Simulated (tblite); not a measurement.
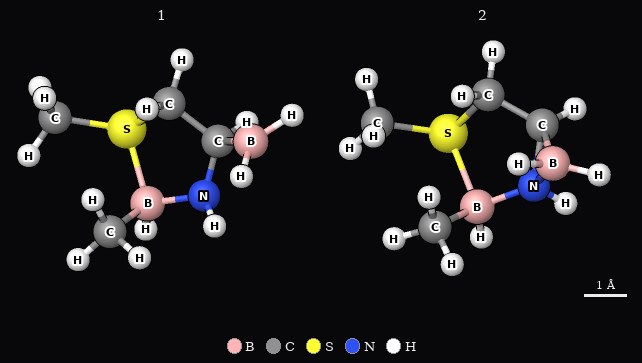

Two geometries of C4H13B2NS, drawn at one scale. One is the start of a relaxation, the other its converged end. Style: ball-and-stick. Shown at a tilt.

All numbers below come from GFN2-xTB geometry optimisation, gas phase (tblite 0.8.0). 

Q: Which of the two is the end point?

A: Structure 2 is the relaxed one. The atom that moves furthest after the best rigid fit is an H atom (1.47 Å). Largest moves by element: H 1.47 Å, B 0.71 Å, C 0.40 Å, N 0.36 Å, S 0.27 Å. Near-neighbour distances that change, for instance: B–N 2.421 → 1.569 Å, B–S 1.873 → 2.060 Å, C–N 1.382 → 1.480 Å, C–S 1.765 → 1.817 Å. New bonds form: B–N (2.42 → 1.57 Å). Bond angles that change, for instance: B–C–N 107.6° → 61.7°, B–C–H 106.2° → 124.6°, B–C–C 106.9° → 121.2°. Among other motions, torsion angles change about C–S by about 55°, B–C by about 35°. Over 142 geometry steps the energy falls by 52.7 kcal/mol. The run took 1.9 s on 1 thread of Arm Neoverse N1, with other jobs on the host.
